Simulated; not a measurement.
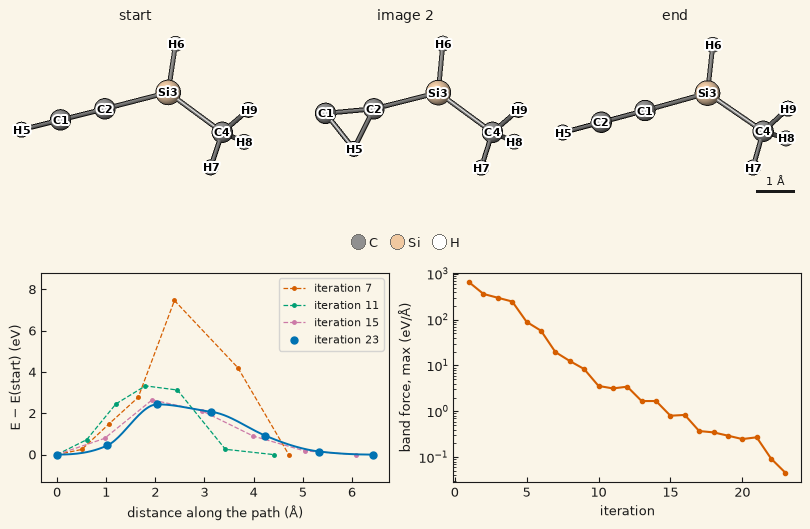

NEB run on C$_{3}$H$_{5}$Si (charge +1). Images are numbered from 0 (start) to 6 (end). The plot follows the band through its iterations. The picture is a ball-and-stick view, seen at a tilt.

All numbers below come from an electronic-structure code, UKS PBE-D4/def2-SVP. Settings: 5 movable images; climbing image; force threshold 0.05 eV/Å; iteration limit 60; starting path through a guess of the saddle point.

Did the band converge, and can the barrier be trusted?

The result is final at these settings. The band converged in 23 iterations. The largest component of the band force went from 650 to 0.046 eV/Å. The climbing image converged on the top of the path. Its vibrational analysis gives one imaginary mode (888i cm⁻¹), as a transition state must have. The first iteration put the highest image at 250.45 eV. The barrier is about 2.43 eV in both directions, with image 2 at the top; the ends have the same energy.

Cost: 2 min on 2 threads of Intel(R) Xeon(R) 6975P-C (Granite Rapids), on a shared host, peak memory 0.2 GiB.
